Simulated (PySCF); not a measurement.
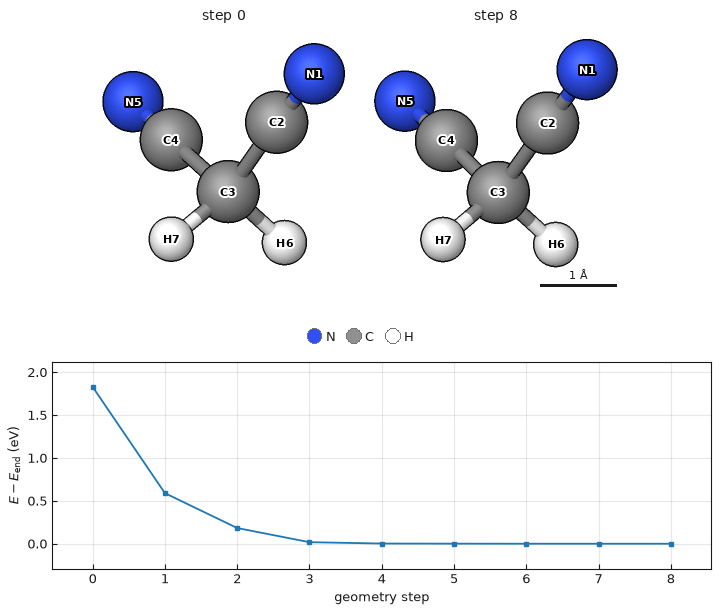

First and last geometry of a relaxation of C$_{3}$H$_{2}$N$_{2}$, with the history of the run. Style: ball-and-stick. Shown from a free direction.

The start comes from MMFF94s. Its atoms were then displaced at random by about 0.03 Å.

Computed with PBE0-D3(BJ)/def2-SVP geometry optimisation, gas phase (PySCF 2.14.0, density-fitted response routines). 

### What do the curves and the structures tell?

It converged. The atom that moves furthest after the best rigid fit is C4 (0.090 Å). By element the largest moves are C 0.090 Å, N 0.071 Å, H 0.041 Å. Near-neighbour distances that change, for instance: C3–C4 1.607 → 1.461 Å, C4–N5 1.056 → 1.155 Å, C2–C3 1.425 → 1.461 Å, C3–H7 1.077 → 1.103 Å. Among the angles between lasting bonds that change: C2–C3–H7 115.0° → 109.1°, C4–C3–H6 104.4° → 109.1°, C3–C4–N5 176.3° → 178.7°. The energy falls by 1.830 eV in 8 geometry steps. The run took 14 s on 1 thread of Intel(R) Xeon(R) Platinum 8488C, with other jobs on the host.
